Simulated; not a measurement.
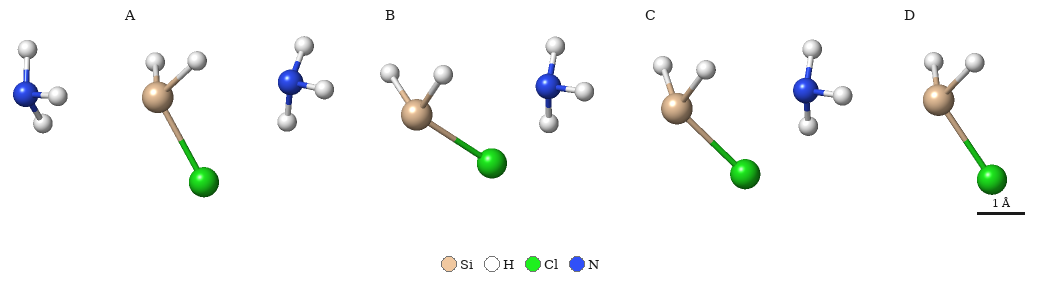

4 geometries from one relaxation of SiNH₅Cl (multiplicity 2), in shuffled order. The picture is a ball-and-stick view, seen at a tilt.

The run was meant to prepare an end point of a later path (reaction) calculation, from a guessed geometry; whether the relaxed structure still is that end point isn't judged here.

Level of theory: UKS revPBE-D4/6-31G* in the program. (collinear spin; force threshold 0.03 eV/Å; at most 50 steps)

### Order the frames from highest to lowest energy.

A, D, C, B. They are steps 0, 4, 6, 13, at +0.095 eV, +0.057 eV, +0.034 eV relative to the last. The energy falls by 0.095 eV in 10 accepted moves (13 points after the start). Largest force component: 0.52 eV/Å at the start, 0.029 eV/Å at the end. The line search rejected the trial steps at points 2, 10, 12 of the run, counted from 0. The forces were under the threshold at step 11 (counted from 0), but the run went on from there. The largest move after the best rigid fit is that of the Cl atom, 0.81 Å. Largest moves by element: Cl 0.81 Å, H 0.70 Å, Si 0.40 Å, N 0.28 Å. Some distances before and after: H–N 1.046 → 1.026 Å, H–Si 1.511 → 1.505 Å. Bond angles that change, for instance: H–N–H 106.3° → 108.7°, H–N–H 106.1° → 108.4°.

Limits of the set-up: the start holds two separate molecules, 2.7 Å apart at their closest, whose relative position is a soft coordinate.

The revPBE-D4/6-31G* relaxation behind this (8 atoms in its input) took 25 s of wall time on 2 threads of Arm Neoverse V1, with a peak memory of 0.14 GiB. The command was `dft run input.yaml --threads 2 --pin off --max-ram 3072MiB --backend cpu --events-out ev --progress --plain --runs-dir out`. The host was shared, so the time is rough. The program was a development build.
